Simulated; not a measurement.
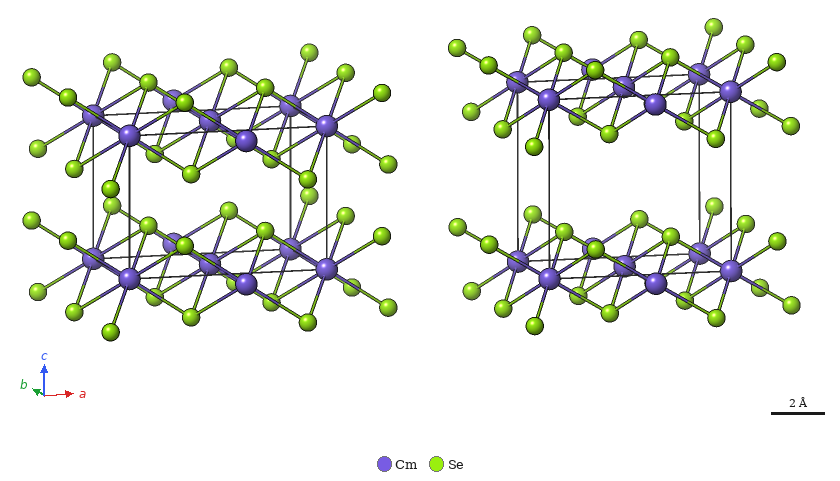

Two geometries of a crystal of CmSe₂ (built on the AuTe2 type) (coarse preliminary run), drawn at one scale. One is the start of a relaxation, the other its converged end. The picture is a ball-and-stick view of the conventional cell (2 times the calculation's cell), seen slightly off an axis. Lengths and directions refer to the drawn axes.

Method: DFT PBEsol, scalar-relativistic, plane waves, PAW. Settings: plane-wave cutoff 420 eV; k-point mesh 6 × 6 × 4; occupations gaussian; smearing width 0.05 eV; collinear spin; cell relaxed at fixed volume; force threshold 0.04 eV/Å; at most 40 steps.

Question: Which of the two is the end point?

Answer: The right one is the relaxed one. The largest moves relative to the cell, 0.59 Å, are those of Se atoms. Cm stays in place. The drawn cell changes at constant volume: a 7.878 → 7.254 Å (−7.9 %), b 4.829 → 4.189 Å (−13.3 %), c 5.555 → 6.954 Å (+25.2 %), β 90.0° → 90.5°. Near-neighbour distances that change, for instance: Cm–Se 3.255 → 2.812 Å, Cm–Se 2.937 → 2.811 Å. The space group stays C2/m (No. 12). After 7 accepted moves (9 points after the start) the energy has fallen by 382 meV per atom. Largest force component: 1.2 eV/Å at the start, 0.01 eV/Å at the end. Pressure: −8.64 GPa at the start and −0.49 GPa at the end. The SCF was repeated twice at an unchanged geometry on a basis and grid sized afresh for the cell, which shifted the energy by 8.6 meV per atom at most. The run may lie on a higher electronic state than the lowest, so the end point isn't shown to be the ground-state structure.

Timing: the PBEsol fixed-volume relaxation behind this (3 atoms in its input) took 1.8 min (wall time) on 4 threads of Arm Neoverse N1, with a peak memory of 0.63 GiB. The command was `dft run input.yaml --threads 4 --pin off --max-ram 4096MiB --backend cpu --events-out ev --progress --plain --runs-dir out`. The host was shared with other jobs. The program was a development build.
